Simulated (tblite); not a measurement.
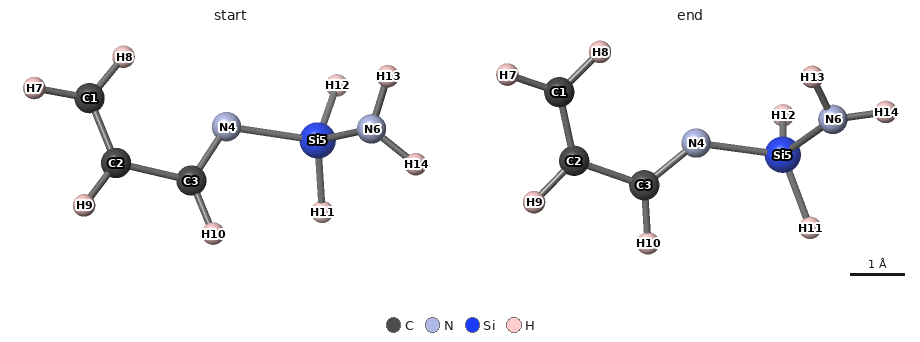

The structure of C₃H₈N₂Si before (left) and after (right) a relaxation, at one scale.

Style: ball-and-stick. Shown face on.

These are results of GFN2-xTB geometry optimisation, gas phase (tblite), not measurements. 

**Summarise the run.**

The energy falls by 51.1 kJ/mol in 126 geometry steps. H14 moves most after the best rigid fit: 1.02 Å. Largest moves by element: H 1.02 Å, N 0.37 Å, C 0.34 Å, Si 0.29 Å. Near-neighbour distances that change, for instance: N4–Si5 1.791 → 1.719 Å, N6–H14 1.053 → 1.006 Å, C3–N4 1.302 → 1.256 Å, C2–C3 1.492 → 1.458 Å. Among the angles between lasting bonds that change: C3–N4–Si5 118.6° → 133.2°, N4–Si5–H11 107.4° → 119.0°, N6–Si5–H11 113.8° → 105.2°. Among other motions, groups turn about Si5–N6 by about 45°, N4–Si5 by about 45°. The run took 1.2 s on 1 thread of Arm Neoverse N1, on a shared host.
